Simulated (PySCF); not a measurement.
# CH$_{4}$N (charge +1): geometry relaxation (part 1 of 4)

CH$_{4}$N, charge +1, computed with SVWN5/def2-SVP, RKS (PySCF 2.14.0).

The atoms were displaced at random from an optimised geometry. The geometry is that of the parent species in another charge or spin state. Figures and captions count atoms from 1; the log counts them from 0 in places.

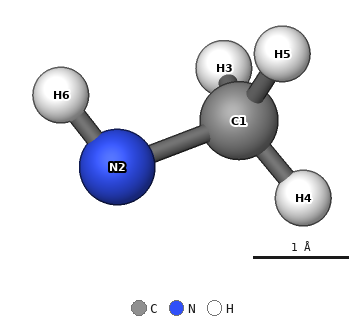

**Figure 1.** The input geometry (ball-and-stick view, seen at a tilt; atoms are numbered from 1 in the order of the input).

**The input (job.py)**
```python
import numpy
from pyscf import gto, dft, symm
from pyscf.hessian import thermo
from pyscf.geomopt.geometric_solver import kernel as optimise

system = gto.M(
    atom='start.xyz',
    spin=0,
    verbose=3,
    basis='def2-svp',
    max_memory=1860,
    charge=1,
)

ks = dft.RKS(system)
ks.xc = 'svwn'
ks.grids.level = 4
ks.conv_tol = 1e-10
ks = ks.newton()
converged, mol_eq = optimise(ks, maxsteps=80)
print('converged:', converged)
print(mol_eq.tostring())

ks.reset(mol_eq)
system = mol_eq
ks.kernel()
etot = ks.e_tot
print(f'total energy: {etot:.8f} hartree')
hess = ks.Hessian().kernel()
modes = thermo.harmonic_analysis(system, hess)
print('frequencies (1/cm)', numpy.round(modes['freq_wavenumber'], 1))
symm.geom.TOLERANCE = 1e-3  # for the symmetry number
th = thermo.thermo(ks, modes['freq_au'], 298.15, 101325)
thermo.dump_thermo(system, th)
```

**File start.xyz**
```
6

C     -0.098515    -0.274392    -0.269233
N     -0.274083     0.456109     1.002178
H     -0.263610     0.361782    -1.083903
H     -0.715260    -1.144782    -0.276521
H      0.948649    -0.606372    -0.354884
H      0.310973     1.231694     1.000962
```

Launch command:
```bash
OMP_NUM_THREADS=1 python job.py
```

**What the program printed**
```
#|     Arguments passed to driver run_optimizer():      |#
customengine              <pyscf.geomopt.geometric_solver.PySCFEngine object>
maxiter                   80
----------------------------------------------------------
Custom engine selected.
Bonds will be generated from interatomic distances less than 1.20 times sum of covalent radii
18 internal coordinates being used (instead of 18 Cartesians)
Internal coordinate system (atoms numbered from 1):
Distance 1-2
Distance 1-3
Distance 1-4
Distance 1-5
Distance 2-6
Angle 2-1-3
Angle 2-1-4
Angle 2-1-5
Angle 3-1-4
Angle 3-1-5
Angle 4-1-5
Angle 1-2-6
Dihedral 3-1-2-6
Dihedral 4-1-2-6
Dihedral 5-1-2-6
Translation-X 1-6
Translation-Y 1-6
Translation-Z 1-6
Rotation-A 1-6
Rotation-B 1-6
Rotation-C 1-6
<class 'geometric.internal.Distance'> : 5
<class 'geometric.internal.Angle'> : 7
<class 'geometric.internal.Dihedral'> : 3
<class 'geometric.internal.TranslationX'> : 1
<class 'geometric.internal.TranslationY'> : 1
<class 'geometric.internal.TranslationZ'> : 1
<class 'geometric.internal.RotationA'> : 1
<class 'geometric.internal.RotationB'> : 1
<class 'geometric.internal.RotationC'> : 1
> ===== Optimization Info: ====
> Job type: Energy minimization
> Maximum number of optimization cycles: 80
> Initial / maximum trust radius (Angstrom): 0.100 / 0.300
> Convergence Criteria:
> Will converge when all 5 criteria are reached:
>  |Delta-E| < 1.00e-06
>  RMS-Grad  < 3.00e-04
>  Max-Grad  < 4.50e-04
>  RMS-Disp  < 1.20e-03
>  Max-Disp  < 1.80e-03
> === End Optimization Info ===

Geometry optimization cycle 1
Cartesian coordinates (Angstrom)
 Atom        New coordinates             dX        dY        dZ
   C  -0.098515  -0.274392  -0.269233    0.000000  0.000000  0.000000
   N  -0.274083   0.456109   1.002178    0.000000  0.000000  0.000000
   H  -0.263610   0.361782  -1.083903    0.000000  0.000000  0.000000
   H  -0.715260  -1.144782  -0.276521    0.000000  0.000000  0.000000
   H   0.948649  -0.606372  -0.354884   -0.000000  0.000000  0.000000
   H   0.310973   1.231694   1.000962    0.000000  0.000000  0.000000

WARN: Mole.unit (angstrom) is changed to Bohr

converged SCF energy = -93.8678321722077
--------------- SecondOrderRKS_Scanner gradients ---------------
         x                y                z
0 C     0.0327783722    -0.0159395072    -0.1339450063
1 N     0.0312350717     0.1079664737     0.0720014114
2 H    -0.0044161029    -0.0448111844     0.0529155596
3 H     0.0198102836     0.0239205146     0.0002675870
4 H    -0.0323544850    -0.0030146755     0.0064690013
5 H    -0.0470567125    -0.0681216973     0.0022931979
----------------------------------------------
cycle 1: E = -93.8678321722  dE = -93.8678  norm(grad) = 0.22547
Step    0 : Gradient = 9.205e-02/1.388e-01 (rms/max) Energy = -93.8678321722
Hessian Eigenvalues: 2.30000e-02 5.00000e-02 5.00000e-02 ... 3.76408e-01 4.03319e-01 5.30704e-01

Geometry optimization cycle 2
Cartesian coordinates (Angstrom)
 Atom        New coordinates             dX        dY        dZ
   C  -0.138064  -0.291759  -0.208162   -0.039549 -0.017367  0.061071
   N  -0.256443   0.365989   0.961611    0.017640 -0.090120 -0.040567
   H  -0.221268   0.451740  -1.062480    0.042342  0.089958  0.021423
   H  -0.775999  -1.198668  -0.266095   -0.060739 -0.053886  0.010426
   H   0.977550  -0.548397  -0.316054    0.028901  0.057975  0.038830
   H   0.322605   1.245139   0.909668    0.011632  0.013445 -0.091294
converged SCF energy = -93.9009676533879
--------------- SecondOrderRKS_Scanner gradients ---------------
         x                y                z
0 C     0.0283094127     0.0008336577    -0.0322536869
1 N    -0.0088636939     0.0059078223     0.0157896813
2 H    -0.0107611229    -0.0017099229     0.0101775796
3 H    -0.0019809884     0.0030439862     0.0040724839
4 H    -0.0071734431    -0.0049670975     0.0069181503
5 H     0.0004686167    -0.0031088477    -0.0047012795
----------------------------------------------
cycle 2: E = -93.9009676534  dE = -0.0331355  norm(grad) = 0.0511201
Step    1 : Displace = 8.858e-02/1.017e-01 (rms/max) Trust = 1.000e-01 (=) Grad = 2.087e-02/4.292e-02 (rms/max) E (change) = -93.9009676534 (-3.314e-02) Quality = 1.169
Hessian Eigenvalues: 2.29735e-02 5.00000e-02 5.00000e-02 ... 3.78152e-01 4.01089e-01 5.49915e-01

Geometry optimization cycle 3
Cartesian coordinates (Angstrom)
 Atom        New coordinates             dX        dY        dZ
   C  -0.185703  -0.294115  -0.179224   -0.047639 -0.002356  0.028938
   N  -0.236306   0.361898   0.956962    0.020136 -0.004092 -0.004649
   H  -0.164393   0.420831  -1.088747    0.056876 -0.030909 -0.026267
   H  -0.789637  -1.229817  -0.269904   -0.013638 -0.031149 -0.003808
   H   0.952051  -0.496731  -0.340788   -0.025499  0.051666 -0.024733
   H   0.332484   1.262009   0.939957    0.009879  0.016870  0.030289
converged SCF energy = -93.9059917998261
--------------- SecondOrderRKS_Scanner gradients ---------------
         x                y                z
0 C     0.0120311679     0.0025120933     0.0001534490
1 N    -0.0056084070    -0.0077052074    -0.0081761470
2 H    -0.0075814140     0.0052140753     0.0031221401
3 H    -0.0017703877    -0.0019928576     0.0002350345
4 H    -0.0014963855    -0.0048063270     0.0050390693
5 H     0.0044284922     0.0067788811    -0.0003737597
----------------------------------------------
cycle 3: E = -93.9059917998  dE = -0.00502415  norm(grad) = 0.0229514
Step    2 : Displace = 4.972e-02/6.881e-02 (rms/max) Trust = 1.414e-01 (+) Grad = 9.370e-03/1.256e-02 (rms/max) E (change) = -93.9059917998 (-5.024e-03) Quality = 1.355
Hessian Eigenvalues: 2.28272e-02 4.47799e-02 5.00000e-02 ... 3.90043e-01 4.16933e-01 5.84210e-01

Geometry optimization cycle 4
Cartesian coordinates (Angstrom)
 Atom        New coordinates             dX        dY        dZ
   C  -0.237861  -0.283810  -0.158391   -0.052158  0.010306  0.020833
   N  -0.225305   0.359663   0.979387    0.011002 -0.002234  0.022425
   H  -0.078403   0.344109  -1.134791    0.085990 -0.076722 -0.046044
   H  -0.806469  -1.241413  -0.256981   -0.016832 -0.011596  0.012923
   H   0.913234  -0.413036  -0.388513   -0.038817  0.083695 -0.047726
   H   0.343056   1.258507   0.977467    0.010572 -0.003502  0.037510
converged SCF energy = -93.909215768923
--------------- SecondOrderRKS_Scanner gradients ---------------
         x                y                z
0 C    -0.0001251199     0.0006606261    -0.0017389113
1 N    -0.0027740358    -0.0051417796    -0.0006263529
2 H    -0.0023703064     0.0039930471    -0.0011932797
3 H    -0.0004010750    -0.0039135650    -0.0001969154
4 H     0.0015665634    -0.0037132278     0.0024634825
5 H     0.0041033971     0.0081148225     0.0012896003
----------------------------------------------
cycle 4: E = -93.9092157689  dE = -0.00322397  norm(grad) = 0.0135339
Step    3 : Displace = 7.319e-02/1.208e-01 (rms/max) Trust = 2.000e-01 (+) Grad = 5.525e-03/9.184e-03 (rms/max) E (change) = -93.9092157689 (-3.224e-03) Quality = 1.364
Hessian Eigenvalues: 2.29164e-02 2.58162e-02 5.00000e-02 ... 4.04470e-01 4.25421e-01 5.60745e-01

Geometry optimization cycle 5
Cartesian coordinates (Angstrom)
 Atom        New coordinates             dX        dY        dZ
   C  -0.272668  -0.272840  -0.135997   -0.034807  0.010970  0.022394
   N  -0.228154   0.353424   0.990148   -0.002849 -0.006239  0.010760
   H  -0.000970   0.266836  -1.147702    0.077433 -0.077273 -0.012912
   H  -0.824338  -1.233262  -0.243854   -0.017869  0.008151  0.013127
   H   0.877635  -0.318957  -0.427195   -0.035599  0.094079 -0.038681
   H   0.356739   1.228812   0.982947    0.013683 -0.029696  0.005480
converged SCF energy = -93.9105476835232
--------------- SecondOrderRKS_Scanner gradients ---------------
         x                y                z
0 C    -0.0031821701     0.0087066204    -0.0046309735
1 N     0.0010187752    -0.0082953507    -0.0022059649
2 H    -0.0009351405    -0.0009790711     0.0023477300
3 H     0.0012714914    -0.0013394137     0.0019688876
4 H     0.0007240534    -0.0014793407     0.0037248289
5 H     0.0011009332     0.0033864185    -0.0012054814
----------------------------------------------
cycle 5: E = -93.9105476835  dE = -0.00133191  norm(grad) = 0.0150813
Step    4 : Displace = 6.747e-02/1.124e-01 (rms/max) Trust = 2.828e-01 (+) Grad = 6.157e-03/1.036e-02 (rms/max) E (change) = -93.9105476835 (-1.332e-03) Quality = 1.257
Hessian Eigenvalues: 1.40150e-02 2.40654e-02 5.00000e-02 ... 4.17612e-01 4.65487e-01 5.44872e-01

Geometry optimization cycle 6
Cartesian coordinates (Angstrom)
 Atom        New coordinates             dX        dY        dZ
   C  -0.287041  -0.276621  -0.109805   -0.014373 -0.003781  0.026192
   N  -0.243933   0.369621   0.999809   -0.015779  0.016197  0.009661
   H   0.073332   0.183367  -1.146868    0.074302 -0.083470  0.000834
   H  -0.846180  -1.225836  -0.239277   -0.021841  0.007426  0.004577
   H   0.843866  -0.239063  -0.492165   -0.033769  0.079894 -0.064971
   H   0.368356   1.212549   1.006841    0.011617 -0.016263  0.023895
converged SCF energy = -93.9115815375629
--------------- SecondOrderRKS_Scanner gradients ---------------
         x                y                z
0 C    -0.0005116358     0.0012712534    -0.0283901351
1 N     0.0065290245     0.0028105738     0.0117529183
2 H    -0.0006159878    -0.0062409824     0.0097440400
3 H     0.0013889799     0.0010564292     0.0032546257
4 H    -0.0047037250     0.0027920986     0.0054462019
5 H    -0.0020890487    -0.0016899178    -0.0018086937
----------------------------------------------
cycle 6: E = -93.9115815376  dE = -0.00103385  norm(grad) = 0.03485
Step    5 : Displace = 6.724e-02/1.146e-01 (rms/max) Trust = 3.000e-01 (+) Grad = 1.423e-02/2.842e-02 (rms/max) E (change) = -93.9115815376 (-1.034e-03) Quality = 1.452
Hessian Eigenvalues: 8.49343e-03 2.50097e-02 5.00000e-02 ... 4.24869e-01 5.19245e-01 7.85917e-01

Geometry optimization cycle 7
Cartesian coordinates (Angstrom)
 Atom        New coordinates             dX        dY        dZ
   C  -0.273723  -0.291608  -0.057403    0.013318 -0.014987  0.052402
   N  -0.275769   0.401008   1.001910   -0.031836  0.031388  0.002101
   H   0.166987   0.080942  -1.131343    0.093655 -0.102425  0.015525
   H  -0.873727  -1.203561  -0.230448   -0.027547  0.022275  0.008829
   H   0.798552  -0.163153  -0.609661   -0.045314  0.075910 -0.117496
   H   0.366397   1.200423   1.045848   -0.001959 -0.012126  0.039007
converged SCF energy = -93.9094756740419
--------------- SecondOrderRKS_Scanner gradients ---------------
         x                y                z
0 C     0.0223889589    -0.0074908807    -0.0577429407
1 N     0.0061518701     0.0180161425     0.0238848664
2 H     0.0169523114    -0.0180703914     0.0385354428
3 H    -0.0003311625     0.0048060080     0.0062787750
4 H    -0.0390412093     0.0135664983    -0.0068900605
5 H    -0.0061214127    -0.0108297712    -0.0040660875
----------------------------------------------
cycle 7: E = -93.909475674  dE = 0.00210586  norm(grad) = 0.0944092
Step    6 : Displace = 9.028e-02/1.555e-01 (rms/max) Trust = 3.000e-01 (=) Grad = 3.854e-02/6.238e-02 (rms/max) E (change) = -93.9094756740 (+2.106e-03) Quality = -1.785
Rejecting step - quality is lower than -1.0
Hessian Eigenvalues: 8.49343e-03 2.50097e-02 5.00000e-02 ... 4.24869e-01 5.19245e-01 7.85917e-01

Geometry optimization cycle 8
Cartesian coordinates (Angstrom)
 Atom        New coordinates             dX        dY        dZ
   C  -0.272904  -0.288533  -0.079276    0.000819  0.003075 -0.021874
   N  -0.261272   0.387591   1.001892    0.014497 -0.013417 -0.000017
   H   0.112931   0.142833  -1.138657   -0.054056  0.061891 -0.007314
   H  -0.861900  -1.213052  -0.235334    0.011827 -0.009491 -0.004886
   H   0.831174  -0.217103  -0.556092    0.032622 -0.053951  0.053569
   H   0.360554   1.212304   1.026192   -0.005842  0.011881 -0.019656
converged SCF energy = -93.9128521982528
--------------- SecondOrderRKS_Scanner gradients ---------------
         x                y                z
0 C     0.0086590442    -0.0036560903    -0.0381924785
1 N     0.0075933614     0.0100859737     0.0165778535
2 H     0.0008564385    -0.0092952495     0.0154350121
3 H     0.0000891895     0.0032912778     0.0039224606
4 H    -0.0122022002     0.0057992805     0.0049224831
5 H    -0.0049967427    -0.0062271339    -0.0026663396
----------------------------------------------
cycle 8: E = -93.9128521983  dE = -0.00337652  norm(grad) = 0.0510924
Step    7 : Displace = 4.215e-02/7.268e-02 (rms/max) Trust = 4.514e-02 (x) Grad = 2.086e-02/3.933e-02 (rms/max) E (change) = -93.9128521983 (-1.271e-03) Quality = 1.259
Hessian Eigenvalues: 1.39932e-02 3.34694e-02 4.27628e-02 ... 4.11748e-01 5.12387e-01 7.24853e-01

Geometry optimization cycle 9
Cartesian coordinates (Angstrom)
 Atom        New coordinates             dX        dY        dZ
   C  -0.214174  -0.319806  -0.029040    0.058730 -0.031273  0.050237
   N  -0.281240   0.414090   0.996779   -0.019968  0.026499 -0.005114
   H   0.101743   0.164740  -1.128852   -0.011189  0.021907  0.009805
   H  -0.870033  -1.187625  -0.234513   -0.008133  0.025427  0.000821
   H   0.855386  -0.290609  -0.634025    0.024212 -0.073506 -0.077933
   H   0.317166   1.243353   1.048617   -0.043389  0.031050  0.022426
converged SCF energy = -93.9151653760526
--------------- SecondOrderRKS_Scanner gradients ---------------
         x                y                z
0 C     0.0175269248    -0.0064597938    -0.0173620996
1 N     0.0057847244     0.0142423511     0.0094693820
2 H    -0.0059541765    -0.0038983981     0.0035603189
3 H    -0.0026451571     0.0064729151     0.0003266527
4 H    -0.0052098143     0.0010857277     0.0065663191
5 H    -0.0095039007    -0.0114430990    -0.0025613322
----------------------------------------------
cycle 9: E = -93.9151653761  dE = -0.00231318  norm(grad) = 0.037255
Step    8 : Displace = 6.407e-02/1.097e-01 (rms/max) Trust = 6.384e-02 (+) Grad = 1.521e-02/2.550e-02 (rms/max) E (change) = -93.9151653761 (-2.313e-03) Quality = 0.729
Hessian Eigenvalues: 1.50440e-02 3.30631e-02 5.00000e-02 ... 3.87627e-01 5.21336e-01 5.79538e-01

Geometry optimization cycle 10
Cartesian coordinates (Angstrom)
 Atom        New coordinates             dX        dY        dZ
   C  -0.214544  -0.324369   0.011920   -0.000370 -0.004563  0.040960
   N  -0.303751   0.435314   0.985821   -0.022511  0.021224 -0.010958
   H   0.163676   0.137856  -1.121711    0.061933 -0.026884  0.007141
   H  -0.861844  -1.196857  -0.219760    0.008189 -0.009232  0.014754
   H   0.815243  -0.284018  -0.720505   -0.040143  0.006591 -0.086480
   H   0.310273   1.256312   1.083465   -0.006893  0.012958  0.034848
converged SCF energy = -93.9162791050906
--------------- SecondOrderRKS_Scanner gradients ---------------
         x                y                z
0 C     0.0333265238     0.0023874759    -0.0198540228
1 N    -0.0057041842     0.0062464062     0.0020091040
2 H     0.0042064962    -0.0128760120     0.0170639415
3 H    -0.0039197864     0.0040783673     0.0009396394
4 H    -0.0255305830     0.0083621052     0.0022827993
5 H    -0.0023793211    -0.0081995775    -0.0024429903
----------------------------------------------
cycle 10: E = -93.9162791051  dE = -0.00111373  norm(grad) = 0.0538469
Step    9 : Displace = 5.497e-02/9.552e-02 (rms/max) Trust = 6.384e-02 (=) Grad = 2.198e-02/3.887e-02 (rms/max) E (change) = -93.9162791051 (-1.114e-03) Quality = 0.778
Hessian Eigenvalues: 1.98678e-02 4.46660e-02 5.00000e-02 ... 4.76773e-01 5.21213e-01 6.31260e-01

Geometry optimization cycle 11
Cartesian coordinates (Angstrom)
 Atom        New coordinates             dX        dY        dZ
   C  -0.252502  -0.312342   0.008802   -0.037958  0.012028 -0.003118
   N  -0.313446   0.445621   0.972801   -0.009694  0.010307 -0.013020
   H   0.173418   0.191651  -1.124160    0.009742  0.053795 -0.002449
   H  -0.828936  -1.247269  -0.204180    0.032907 -0.050412  0.015579
   H   0.815255  -0.333855  -0.733834    0.000012 -0.049837 -0.013329
   H   0.315461   1.280418   1.099909    0.005188  0.024107  0.016444
converged SCF energy = -93.9192093929618
```

The PySCF run behind this (6 atoms in its input) took 3.9 min (wall time) on one thread of AMD EPYC 7R32 (Zen 2). The host was shared, so the time is rough.
